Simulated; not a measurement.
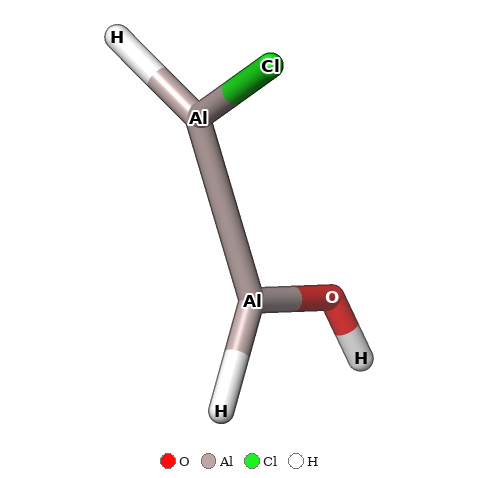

Computed geometry: PBE0-D4/def2-TZVP optimisation. No frequency run is at hand to confirm it as a minimum. Properties computed with RKS PBE0-D4/def2-TZVPP.

Question: What is the dispersion correction?

Answer: −11.0 kJ/mol.

Question: What is the HOMO–LUMO gap?

Answer: 5.07 eV.

Question: Give the HOMO energy (Kohn–Sham orbital) at this level.

Answer: −7.16 eV.

Cost: the PBE0-D4/def2-TZVPP run behind this (7 atoms in its input) took 3.1 s on 2 threads of Arm Neoverse V2. The host was shared with other jobs. The program was a development build.
